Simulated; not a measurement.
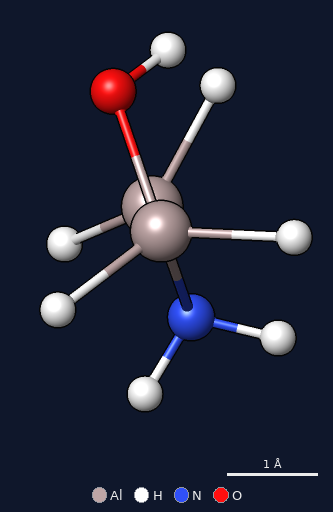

Starting structure of Al$_{2}$NH$_{7}$O. A ball-and-stick model, seen from a free direction.

The run was meant to prepare an end point of a later path (reaction) calculation, from a guessed geometry; whether the relaxed structure still is that end point isn't judged here.

All numbers below come from an electronic-structure code, RHF/6-31G*.

The input:
```yaml
crystal:
  periodic: [false, false, false]
  atoms:
    - { symbol: Al, position_ang: [0.089798, -0.138518, -0.08367] }
    - { symbol: H, position_ang: [-0.070505, -0.349333, 1.459246] }
    - { symbol: H, position_ang: [1.280831, -0.495205, -1.041079] }
    - { symbol: "N", position_ang: [-1.443975, 0.685673, -0.781786] }
    - { symbol: H, position_ang: [-2.292782, 0.161575, -0.672098] }
    - { symbol: H, position_ang: [-1.385407, 0.96951, -1.741464] }
    - { symbol: O, position_ang: [-0.499208, 2.244796, 1.555246] }
    - { symbol: Al, position_ang: [-1.827174, 2.394261, 0.417802] }
    - { symbol: H, position_ang: [-3.282495, 1.996324, 0.961031] }
    - { symbol: H, position_ang: [-1.662409, 3.596123, -0.615873] }
    - { symbol: H, position_ang: [-0.451174, 1.402894, 2.041146] }
basis:
  gaussian: { orbitals: "6-31G*" }
hamiltonian:
  xc: hf
relax:
  f_tol: 0.03
  max_steps: 50
output:
  orbitals: {}
```

Launched with:
```bash
dft run input.yaml --threads 1 --pin off --max-ram 2048MiB --backend cpu --events-out ev --progress --plain --runs-dir out
```

### Predict the outcome.

After 11 accepted moves (12 points after the start) the energy has fallen by 1.920 eV. The largest force component goes from 1.7 to 0.0017 eV/Å. The line search rejected the trial step at point 10 of the run, counted from 0. The forces were under the threshold at step 9 (counted from 0), but the run went on from there. The largest move after the best rigid fit is that of H2, 0.93 Å. By element the largest moves are H 0.93 Å, O 0.68 Å, Al 0.45 Å, N 0.16 Å. Near-neighbour distances that change, for instance: Al1–O7 2.952 → 1.866 Å, N4–Al8 2.123 → 1.970 Å, O7–Al8 1.755 → 1.866 Å, Al1–N4 1.876 → 1.970 Å. New bonds form, among them: Al1–O7 (2.95 → 1.87 Å). Among the angles between lasting bonds that change: N4–Al8–O7 99.3° → 82.6°, Al8–O7–H11 115.8° → 129.5°, Al1–N4–Al8 106.9° → 93.8°. Among other motions, torsion angles change about O7–Al8 by about 120°.

The structure at the end:

```xyz
11

Al   -0.0397    0.1040    0.2682
H    -0.3558   -1.1777    1.1520
H     1.3104    0.2208   -0.5607
N    -1.6010    0.6606   -0.7968
H    -2.3665    0.0093   -0.7715
H    -1.3963    0.8308   -1.7663
O    -0.4133    1.6790    1.1958
Al   -1.9045    2.2957    0.2594
H    -3.2239    2.1927    1.1384
H    -1.5697    3.6057   -0.5743
H     0.0160    2.0473    1.9543
```

The end point in the same view:

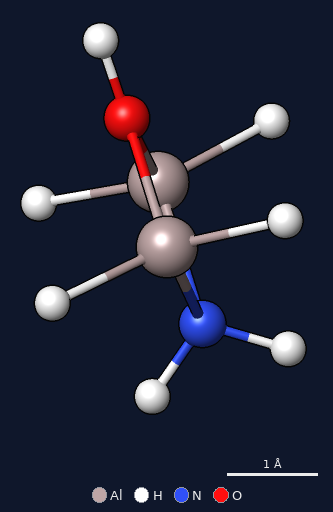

Limits of the set-up: Hartree-Fock leaves out electron correlation.

Cost: the run behind this (11 atoms in its input) needed 27 s (wall time) on one thread of AMD EPYC 7R43 (Zen 3), with a peak memory of 0.16 GiB. The host was shared, and the program was a development build.
